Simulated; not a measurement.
# Cs on the Ta(100) surface

Cs atoms on one face of a Ta(100) slab of five planes, one for every four atoms of the outermost plane. The atoms were relaxed with PBE. Deeper planes are drawn paler.

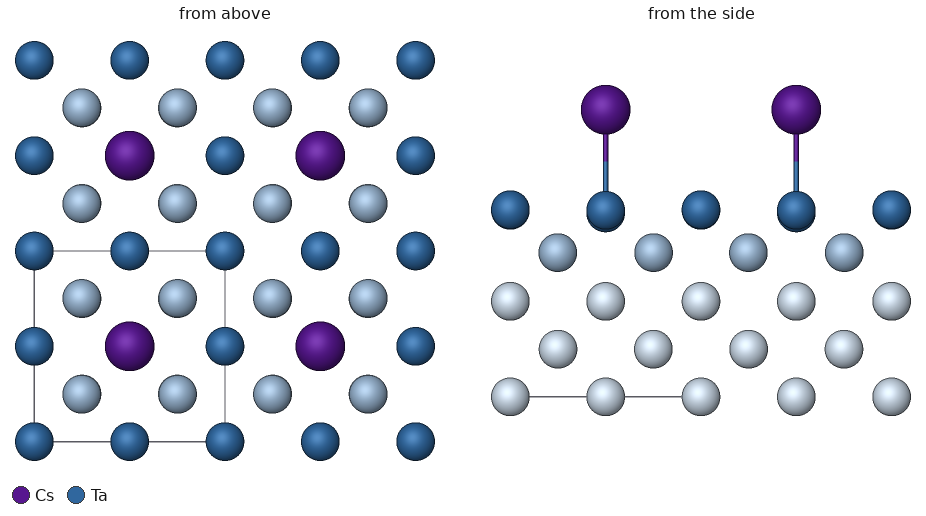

Each Cs sits on top of one atom, 3.51 Å above the outermost plane of Ta, with Cs–Ta distances of 3.59 Å. Whether another site would be lower in energy isn't told by this run.

The run (relaxation of atoms and DOS, PBE, CsTa20, 21 atoms, k-mesh 5×5×1, cutoff 420 eV) took 7.8 min on 4 threads of Arm Neoverse V1, shared host.
